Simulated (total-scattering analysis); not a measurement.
# Ripples in G(r) from a short Q range: amorphous Si

1000 atoms of amorphous Si at 300 K were simulated by classical molecular dynamics, Stillinger-Weber potential (Stillinger and Weber, Phys. Rev. B 31, 5262 (1985)). The density is 2.50 g/cm³. All curves are averages over 8.4 ps. How it was made: 1000 atoms placed at random at 2.4 g/cm³, melted at 2600 K for 8 ps, cooled at 50 K/ps. So fast a quench leaves no time for crystals. In real amorphous material nearly every atom has four neighbours; what goes beyond that here comes from the fast quench and the potential.

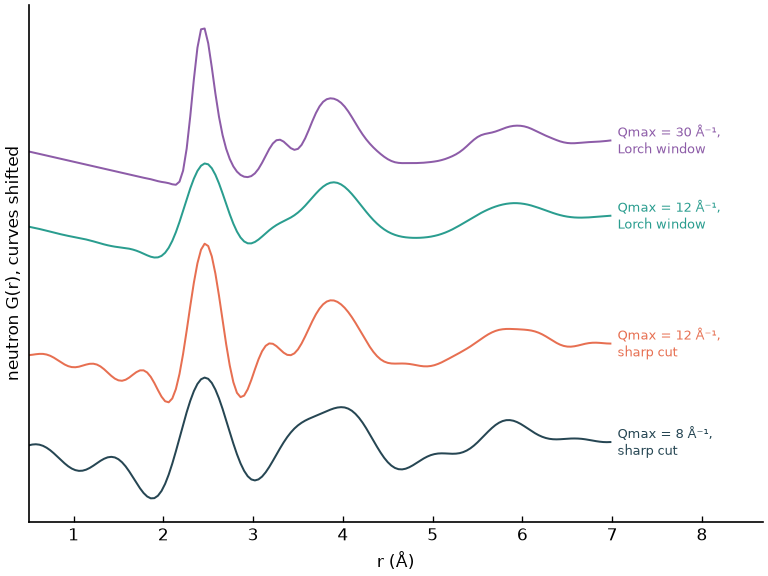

G(r) is the sine transform of Q(S(Q) − 1), and S(Q) is only known up to some Qmax. With a sharp cut and a larger Qmax narrow peaks get sharper: the one at 2.46 Å rises from 2.0 Å⁻² at 8 Å⁻¹ to 3.3 Å⁻² at 12 Å⁻¹. A sharp cut also leaves ripples where there are no pairs, well below the first peak at 2.47 Å. A Lorch window, which fades S(Q) − 1 out towards Qmax, takes most of them away and widens the peaks in return.

Cost of the run (LAMMPS, dynamics of 91709 steps in all, Si, 1000 atoms): 2.7 min of wall time on 1 thread of Intel Xeon Gold 6455B (Sapphire Rapids), shared host.
